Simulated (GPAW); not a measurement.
# Screening of a field by VSi2As4 monolayer

Aim: the dipole that a field along the normal induces in VSi2As4 monolayer.

Method: GPAW, PAW setups; layer in a repeated cell with vacuum, relaxation of atoms and in-plane cell, in the first sound run; inputs show where later runs differ, in GPAW 26.7.0.

## (1) Set-up

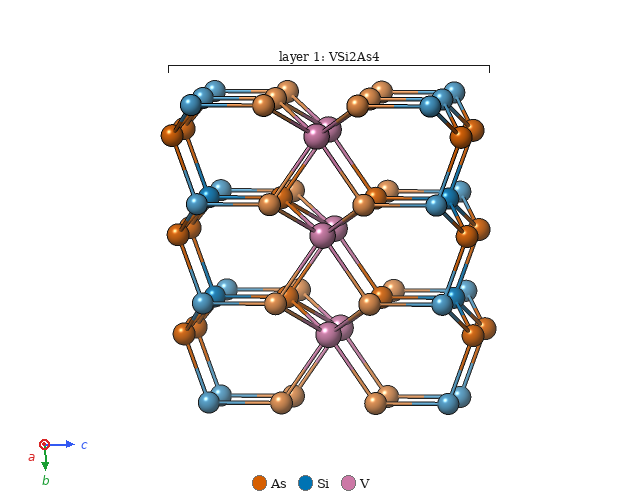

The cell as given, from the side, with the c axis across the page (arsenic orange, silicon blue, vanadium pink). 1×2×1 cells are drawn. Some periodic images of atoms are drawn too.

The cell holds 7 atoms: 4 As, 2 Si and 1 V. Cell: a = 3.630 Å, b = 3.630 Å, c = 26.879 Å, α = 90.0°, β = 90.0°, γ = 120.0°. Vacuum lies along c.

## (2) Relaxation

Forces are removed first; all later runs use this geometry.

run.py

```python
import json
import numpy as np
from ase import Atoms
from ase.filters import FrechetCellFilter
from ase.optimize import BFGS
from gpaw import GPAW, PW

slab = Atoms(
    ['As', 'Si', 'As', 'V', 'As', 'Si', 'As'],
    positions=[
        [0.00000, 0.00000, 9.00000],
        [-0.00000, 2.09578, 9.76197],
        [-0.00000, 2.09578, 11.99197],
        [0.00000, 0.00000, 13.43935],
        [-0.00000, 2.09578, 14.88673],
        [-0.00000, 2.09578, 17.11673],
        [0.00000, 0.00000, 17.87870]],
    cell=[[3.63, 0.0, 0.0], [-1.815, 3.14367, 0.0], [0.0, 0.0, 26.8787]],
    pbc=[True, True, True],
    magmoms=[0.0, 0.0, 0.0, 1.0, 0.0, 0.0, 0.0])

slab.calc = GPAW(mode=PW(600), xc='PBE', kpts={'size': (9, 9, 1), 'gamma': True},
                 occupations={'name': 'fermi-dirac', 'width': 0.05}, nbands='200%',
                 convergence={'density': 1e-05}, maxiter=200,
                 symmetry={'tolerance': 1e-3}, txt='slab.txt')
result = {}
# The in-plane cell is free; stress needs a cell that repeats along all three vectors
path = []
opt = BFGS(FrechetCellFilter(slab, mask=[1, 1, 0, 0, 0, 1]), maxstep=0.2)
opt.attach(lambda: path.append((slab.get_potential_energy(), slab.positions.tolist(), slab.get_forces().tolist())))
result['relaxed'] = bool(opt.run(fmax=0.02, steps=45))
result['path'] = path
result['cell'] = slab.cell.tolist()
print('in-plane lattice', slab.cell.cellpar().round(4)[[0, 1, 5]])
energy = slab.get_potential_energy()
fermi = slab.calc.get_fermi_level()
v = slab.calc.get_electrostatic_potential().mean((0, 1)) - fermi
n = slab.calc.get_pseudo_density().mean((0, 1))
L = slab.cell[2, 2]
z = np.arange(len(v)) * L / len(v)
low, high = slab.positions[:, 2].min(), slab.positions[:, 2].max()
below, above = np.interp([low - 6.8, high + 6.8], z, v)
slopes = [np.interp(x, z, np.gradient(v, z)) for x in (low - 6.8, high + 6.8)]
eps = np.array([[slab.calc.get_eigenvalues(k, s) for k in range(len(slab.calc.get_ibz_k_points()))]
                for s in range(slab.calc.get_number_of_spins())]) - fermi
top, bottom = eps[eps < 0].max(), eps[eps > 0].min()
dipole = slab.get_dipole_moment()[2]
print(f'energy {energy:.4f} eV, Fermi level {fermi:.4f} eV, dipole {dipole:.5f} e A')
print(f'potential 6.8 A off the faces, from the Fermi level: lower {below:.4f} eV, upper {above:.4f} eV')
print(f'slope of the potential there: lower {slopes[0]:.5f}, upper {slopes[1]:.5f} eV/A')
print(f'nearest levels on the mesh: {top:.4f} and {bottom:.4f} eV')
print('magnetic moment', round(slab.get_magnetic_moment(), 3))
result.update(energy=energy, fermi=fermi, dipole=dipole, below=below, above=above, slopes=slopes, edges=[top, bottom],
              z=z.tolist(), v=v.tolist(), n=n.tolist(), positions=slab.positions.tolist(),
              forces=slab.get_forces(apply_constraint=False).tolist(), moments=slab.get_magnetic_moments().tolist())
json.dump(result, open('result.json', 'w'))
```

Command:

```
$ OMP_NUM_THREADS=1 OPENBLAS_NUM_THREADS=1 python run.py
```

Log:

```text
Step          Energy          fmax
BFGS:    0      -37.201468        3.410698
BFGS:    1      -37.674251        2.880515
BFGS:    2      -38.451721        1.155315
BFGS:    3      -38.491720        0.802184
BFGS:    4      -38.578328        0.741086
BFGS:    5      -38.679017        0.746502
BFGS:    6      -38.744125        0.438282
BFGS:    7      -38.761299        0.242448
BFGS:    8      -38.765972        0.259198
BFGS:    9      -38.770999        0.250273
BFGS:   10      -38.776742        0.216939
BFGS:   11      -38.783372        0.240681
BFGS:   12      -38.788388        0.185434
BFGS:   13      -38.790476        0.102028
BFGS:   14      -38.791021        0.030620
BFGS:   15      -38.791109        0.008165
in-plane lattice [  3.6416   3.6416 120.    ]
energy -38.7887 eV, Fermi level 0.1363 eV, dipole -0.00015 e A
potential 6.8 A off the faces, from the Fermi level: lower 4.9644 eV, upper 4.9644 eV
slope of the potential there: lower -0.00002, upper 0.00002 eV/A
nearest levels on the mesh: -0.0812 and 0.0720 eV
magnetic moment 0.976
```

Elapsed: 38 min, on 1 thread of Intel Xeon 6975P-C (Granite Rapids), shared host; peak memory 1 GiB.

Numbers from this step:

```yaml
dipole_along_the_normal: -1.54e-4 e·Å
levels_nearest_the_fermi_level_on_the_mesh: -0.08125, 0.07198 eV from the Fermi level
site_moments: -7.93e-4, 0.008710, -0.05038, 0.9191, -0.05038, 0.008710, -7.93e-4 μB
sum_of_the_site_moments: 0.8342 μB
```

The electrostatic potential energy of an electron (without an applied field's), less the Fermi level, planar mean oscillates, so the rows of the table below give means over windows of 2 Å about each position, cut where the curve ends. Its maxima inside the range that stand out by 2 % of the span (Å: eV): 9.2: -9.38, 10.8: 2.06, 12.7: -4.77, 14.1: -4.74, 16.0: 2.06, 17.7: -9.38. Its minima: 8.6: -14.4, 9.6: -11.3, 12.0: -12.8, 13.4: -10.9, 14.9: -12.8, 17.3: -11.3, 18.3: -14.4.

The electrostatic potential energy of an electron (without an applied field's), less the Fermi level, planar mean by z; means over each step:

```csv
z (Å),"electrostatic potential energy of an electron (without an applied field's), less the Fermi level, planar mean (eV)"
0,4.96
2,4.96
4,4.96
6,4.85
8,-4.84
10,-5.04
12,-6.31
14,-8.62
16,-2.27
18,-10.3
20,3.66
22,4.96
24,4.96
26,4.96
```

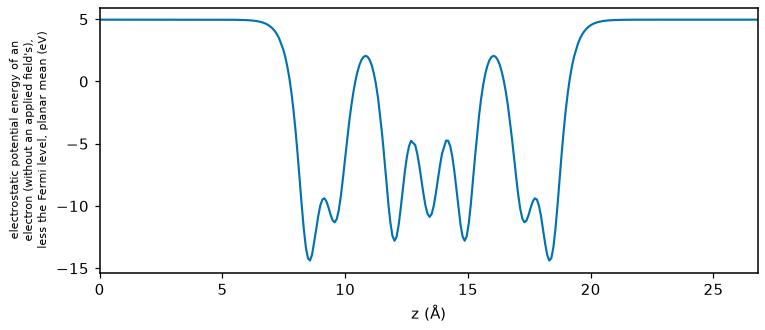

Electrostatic potential energy of an electron (without an applied field's), less the Fermi level, planar mean, plotted against z.

The pseudo valence density, planar mean oscillates, so the rows of the table below give means over windows of 2.5 Å about each position, cut where the curve ends. Its maxima inside the range that stand out by 2 % of the span (Å: e/Å³): 8.1: 0.259, 9.1: 0.392, 11.6: 0.248, 13.4: 1.33, 15.3: 0.248, 17.8: 0.392, 18.8: 0.259. Its minima: 8.4: 0.185, 10.8: 0.127, 11.9: 0.167, 15.0: 0.167, 16.1: 0.127, 18.5: 0.185.

Table of pseudo valence density, planar mean by z; means over each step:

```csv
z (Å),"pseudo valence density, planar mean (e/Å³)"
2.5,0
5.0,4.9e-4
7.5,0.120
10.0,0.219
12.5,0.513
15.0,0.273
17.5,0.239
20.0,0.0642
22.5,8.6e-5
```

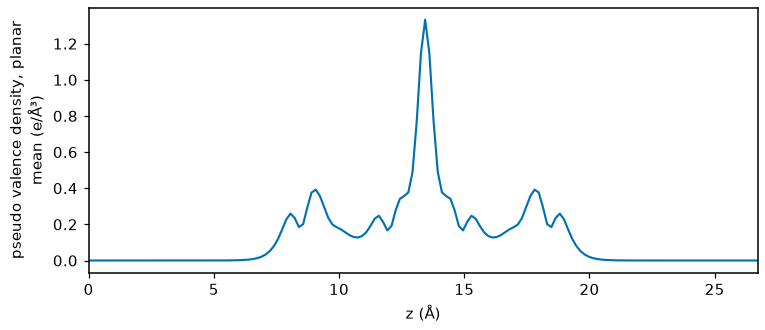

Pseudo valence density, planar mean against z.

Site moment by atom:

```csv
atom,site moment (μB)
As1,-0.001
Si2,0.009
As3,-0.050
V4,0.919
As5,-0.050
Si6,0.009
As7,-0.001
```

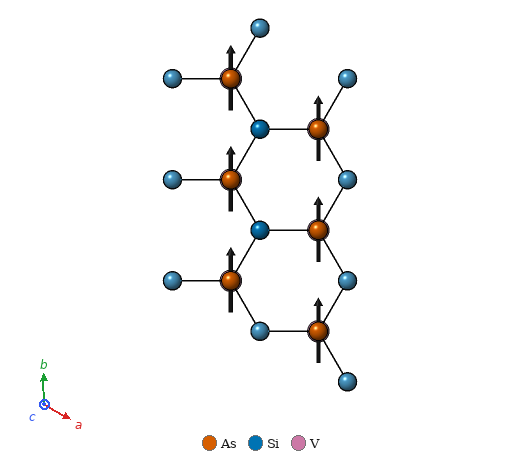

Site moment as arrows, the longest 0.919 μB. Up and down stand for the sign. Arrows give size and sign along the axis of quantisation, drawn up and down the page. 1×2×1 cells are drawn. Some periodic images of atoms are drawn too.

The relaxation lowered the energy of the cell by 1.59 eV (energies extrapolated to zero smearing; the optimiser's log prints free energies). The largest force left on a free atom is 0.0082 eV/Å.

## (3) Plane waves, PBE

With the geometry fixed, the planar mean of the potential gives the vacuum level on each side.

This step: GPAW, PAW setups; slab in vacuum (GPAW 26.7.0).

The cell differs from the one that the last finished run ended in (c 26.879 → 27.870 Å).

run.py, as its differences from that of step 2:

```diff
@@ -3,4 +3,2 @@
 from ase import Atoms
-from ase.filters import FrechetCellFilter
-from ase.optimize import BFGS
 from gpaw import GPAW, PW
@@ -11,25 +9,18 @@
         [0.00000, 0.00000, 9.00000],
-        [-0.00000, 2.09578, 9.76197],
-        [-0.00000, 2.09578, 11.99197],
-        [0.00000, 0.00000, 13.43935],
-        [-0.00000, 2.09578, 14.88673],
-        [-0.00000, 2.09578, 17.11673],
-        [0.00000, 0.00000, 17.87870]],
-    cell=[[3.63, 0.0, 0.0], [-1.815, 3.14367, 0.0], [0.0, 0.0, 26.8787]],
-    pbc=[True, True, True],
+        [-0.00000, 2.10247, 10.11776],
+        [-0.00000, 2.10247, 12.49730],
+        [0.00000, -0.00000, 13.93486],
+        [-0.00000, 2.10247, 15.37243],
+        [-0.00000, 2.10247, 17.75196],
+        [0.00000, -0.00000, 18.86973]],
+    cell=[[3.64159, -0.0, 0.0], [-1.82079, 3.15371, 0.0], [0.0, 0.0, 27.8697]],
+    pbc=[True, True, False],
     magmoms=[0.0, 0.0, 0.0, 1.0, 0.0, 0.0, 0.0])
 
-slab.calc = GPAW(mode=PW(600), xc='PBE', kpts={'size': (9, 9, 1), 'gamma': True},
+slab.calc = GPAW(mode=PW(400), xc='PBE', kpts={'size': (9, 9, 1), 'gamma': True},
                  occupations={'name': 'fermi-dirac', 'width': 0.05}, nbands='200%',
                  convergence={'density': 1e-05}, maxiter=200,
+                 poissonsolver={'dipolelayer': 'xy'},
                  symmetry={'tolerance': 1e-3}, txt='slab.txt')
 result = {}
-# The in-plane cell is free; stress needs a cell that repeats along all three vectors
-path = []
-opt = BFGS(FrechetCellFilter(slab, mask=[1, 1, 0, 0, 0, 1]), maxstep=0.2)
-opt.attach(lambda: path.append((slab.get_potential_energy(), slab.positions.tolist(), slab.get_forces().tolist())))
-result['relaxed'] = bool(opt.run(fmax=0.02, steps=45))
-result['path'] = path
-result['cell'] = slab.cell.tolist()
-print('in-plane lattice', slab.cell.cellpar().round(4)[[0, 1, 5]])
 energy = slab.get_potential_energy()
```

Log:

```text
energy -38.7671 eV, Fermi level -0.0446 eV, dipole 0.00038 e A
potential 6.8 A off the faces, from the Fermi level: lower 4.9682 eV, upper 4.9598 eV
slope of the potential there: lower -0.00003, upper 0.00004 eV/A
nearest levels on the mesh: -0.0808 and 0.0715 eV
magnetic moment 0.975
```

The job ended after 89 s (1 thread; peak memory 0.37 GiB).

This step gave:

- dipole along the normal: 3.80e-4 e·Å
- levels nearest the Fermi level on the mesh: -0.08078, 0.07146 eV from the Fermi level
- upper work function: 4.960 eV
- lower work function: 4.968 eV
- site moments: -7.81e-4, 0.008714, -0.05028, 0.9176, -0.05028, 0.008714, -7.81e-4 μB
- sum of the site moments: 0.8329 μB

The electrostatic potential energy of an electron (without an applied field's), less the Fermi level, planar mean oscillates, so the rows of the table below give means over windows of 1.75 Å about each position, cut where the curve ends. Its maxima inside the range that stand out by 2 % of the span (Å: eV): 9.6: -9.39, 11.4: 2.05, 13.2: -4.71, 14.7: -4.71, 16.5: 2.05, 18.3: -9.40. Its minima: 9.1: -14.3, 10.0: -11.2, 12.5: -12.8, 13.9: -10.9, 15.4: -12.8, 17.9: -11.2, 18.8: -14.3.

The electrostatic potential energy of an electron (without an applied field's), less the Fermi level, planar mean by z; means over each step:

```csv
z (Å),"electrostatic potential energy of an electron (without an applied field's), less the Fermi level, planar mean (eV)"
0.88,4.97
2.62,4.97
4.38,4.97
6.12,4.94
7.88,1.13
9.62,-11.0
11.38,-1.31
13.12,-8.71
14.88,-8.52
16.62,-1.24
18.38,-11.1
20.12,2.14
21.88,4.94
23.62,4.96
25.38,4.96
27.12,4.96
```

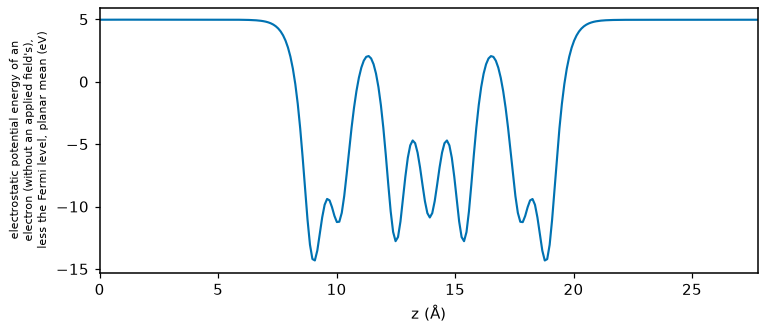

Electrostatic potential energy of an electron (without an applied field's), less the Fermi level, planar mean against z.

The pseudo valence density, planar mean oscillates, so the rows of the table below give means over windows of 2 Å about each position, cut where the curve ends. Its maxima inside the range that stand out by 2 % of the span (Å: e/Å³): 8.7: 0.250, 9.5: 0.393, 12.0: 0.241, 14.0: 1.26, 15.9: 0.241, 18.4: 0.393, 19.2: 0.249. Its minima: 8.9: 0.189, 11.1: 0.128, 12.4: 0.173, 15.5: 0.173, 16.7: 0.128, 19.0: 0.189.

Table of pseudo valence density, planar mean by z; means over each step:

```csv
z (Å),"pseudo valence density, planar mean (e/Å³)"
4,4.6e-6
6,0.00125
8,0.120
10,0.249
12,0.201
14,0.664
16,0.189
18,0.253
20,0.107
22,8.9e-4
24,3.3e-6
```

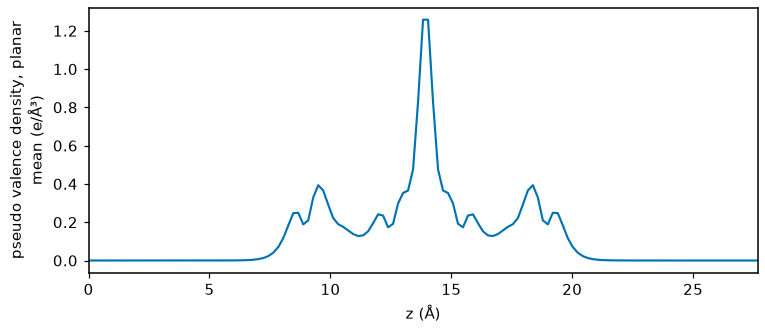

Pseudo valence density, planar mean against z.

The potential is flat to 3.6e-5 eV/Å where it is read, so the vacuum is wide enough.

## (4) In a field

A uniform field along the normal polarises the slab; the atoms stay fixed, so this is the electronic response alone.

run.py, as its differences from that of step 3:

```diff
@@ -4,2 +4,3 @@
 from gpaw import GPAW, PW
+from gpaw.external import ConstantElectricField
 
@@ -23,2 +24,3 @@
                  poissonsolver={'dipolelayer': 'xy'},
+                 external=ConstantElectricField(-0.2, [0, 0, 1]),
                  symmetry={'tolerance': 1e-3}, txt='slab.txt')
```

Log:

```text
energy -38.7823 eV, Fermi level -0.0461 eV, dipole -0.15201 e A
potential 6.8 A off the faces, from the Fermi level: lower 3.7691 eV, upper 6.1650 eV
slope of the potential there: lower -0.00035, upper -0.00028 eV/A
nearest levels on the mesh: -0.0809 and 0.0708 eV
magnetic moment 0.975
```

Elapsed: 6.2 min, on 1 thread; peak memory 0.67 GiB.

This step gave:

```
dipole along the normal                                         : -0.1520 e·Å
levels nearest the Fermi level on the mesh                      : -0.08091, 0.07083 eV from the Fermi level
site moments                                                    : -6.90e-4, 0.008961, -0.05027, 0.9174, -0.05025, 0.008445, -8.62e-4 μB
sum of the site moments                                         : 0.8328 μB
potential below the slab, the applied field's own ramp left out : 3.769 eV from the Fermi level
potential above the slab, the applied field's own ramp left out : 6.165 eV from the Fermi level
```

The electrostatic potential energy of an electron (without an applied field's), less the Fermi level, planar mean oscillates, so the rows of the table below give means over windows of 1.81 Å about each position, cut where the curve ends. Its maxima inside the range that stand out by 2 % of the span (Å: eV): 9.6: -10.2, 11.4: 1.55, 13.2: -4.85, 14.7: -4.57, 16.5: 2.55, 18.3: -8.57, 26.5: 6.17. Its minima: 9.1: -15.2, 10.0: -12.0, 12.5: -13.1, 13.9: -10.9, 15.4: -12.5, 17.9: -10.5, 18.8: -13.4.

Table of electrostatic potential energy of an electron (without an applied field's), less the Fermi level, planar mean by z; means over each step:

```csv
z (Å),"electrostatic potential energy of an electron (without an applied field's), less the Fermi level, planar mean (eV)"
0.91,3.89
2.71,3.77
4.52,3.77
6.33,3.71
8.14,-2.76
9.95,-9.84
11.76,-3.82
13.57,-7.93
15.38,-6.39
17.20,-3.42
19.00,-6.78
20.81,5.68
22.62,6.16
24.43,6.16
26.24,6.16
```

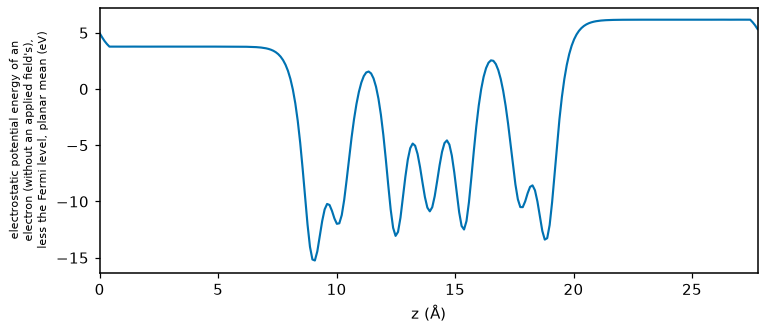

Electrostatic potential energy of an electron (without an applied field's), less the Fermi level, planar mean, plotted against z.

The dipole is now -0.152 e Å, against 3.8e-4 in the run without a field.

## (5) Field on

run.py, as its differences from that of step 4:

```diff
@@ -24,3 +24,3 @@
                  poissonsolver={'dipolelayer': 'xy'},
-                 external=ConstantElectricField(-0.2, [0, 0, 1]),
+                 external=ConstantElectricField(-0.1, [0, 0, 1]),
                  symmetry={'tolerance': 1e-3}, txt='slab.txt')
```

Log:

```text
energy -38.7709 eV, Fermi level -0.0450 eV, dipole -0.07602 e A
potential 6.8 A off the faces, from the Fermi level: lower 4.3658 eV, upper 5.5639 eV
slope of the potential there: lower -0.00019, upper -0.00012 eV/A
nearest levels on the mesh: -0.0808 and 0.0711 eV
magnetic moment 0.975
```

Wall time 6.5 min (1 thread); peak memory 0.67 GiB.

Numbers from this step:

- dipole along the normal: -0.07602 e·Å
- levels nearest the Fermi level on the mesh: -0.08078, 0.07109 eV from the Fermi level
- site moments: -7.37e-4, 0.008841, -0.05028, 0.9175, -0.05027, 0.008583, -8.22e-4 μB
- sum of the site moments: 0.8329 μB
- potential below the slab, the applied field's own ramp left out: 4.366 eV from the Fermi level
- potential above the slab, the applied field's own ramp left out: 5.564 eV from the Fermi level

The electrostatic potential energy of an electron (without an applied field's), less the Fermi level, planar mean oscillates, so the rows of the table below give means over windows of 1.75 Å about each position, cut where the curve ends. Its maxima inside the range that stand out by 2 % of the span (Å: eV): 9.6: -9.81, 11.4: 1.80, 13.2: -4.78, 14.7: -4.64, 16.5: 2.30, 18.3: -8.98, 26.5: 5.56. Its minima: 9.1: -14.8, 10.0: -11.6, 12.5: -12.9, 13.9: -10.9, 15.4: -12.6, 17.9: -10.9, 18.8: -13.9.

Electrostatic potential energy of an electron (without an applied field's), less the Fermi level, planar mean against z; means over each step:

```csv
z (Å),"electrostatic potential energy of an electron (without an applied field's), less the Fermi level, planar mean (eV)"
0.88,4.43
2.62,4.37
4.38,4.37
6.12,4.34
7.88,0.574
9.62,-11.4
11.38,-1.56
13.12,-8.79
14.88,-8.43
16.62,-0.984
18.38,-10.7
20.12,2.71
21.88,5.54
23.62,5.56
25.38,5.56
27.12,5.52
```

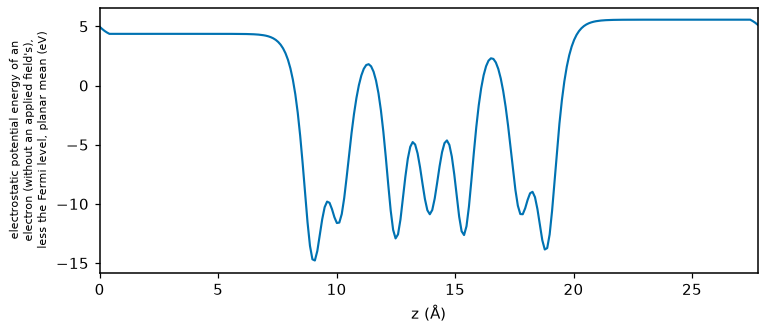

Electrostatic potential energy of an electron (without an applied field's), less the Fermi level, planar mean against z.

The dipole is now -0.0760 e Å, against 3.8e-4 in the run without a field.

## (6) Field on

run.py, as its differences from that of step 5:

```diff
@@ -24,3 +24,3 @@
                  poissonsolver={'dipolelayer': 'xy'},
-                 external=ConstantElectricField(-0.1, [0, 0, 1]),
+                 external=ConstantElectricField(-0.05, [0, 0, 1]),
                  symmetry={'tolerance': 1e-3}, txt='slab.txt')
```

Log:

```text
energy -38.7681 eV, Fermi level -0.0448 eV, dipole -0.03804 e A
potential 6.8 A off the faces, from the Fermi level: lower 4.6645 eV, upper 5.2640 eV
slope of the potential there: lower -0.00011, upper -0.00005 eV/A
nearest levels on the mesh: -0.0808 and 0.0712 eV
magnetic moment 0.975
```

Elapsed: 6 min, on 1 thread; peak memory 0.66 GiB.

(Continued in part 2 of 2.)

[Logs are printed without paths, hosts, clocks, repeated set-up lines and the standing remarks that a program may print on its own settings, such as how far it seeks lower states.]

[Hosts, paths, dates, database ids (printed as entryN), source tags and the programs' standing remarks are cut or masked in the printed files.]
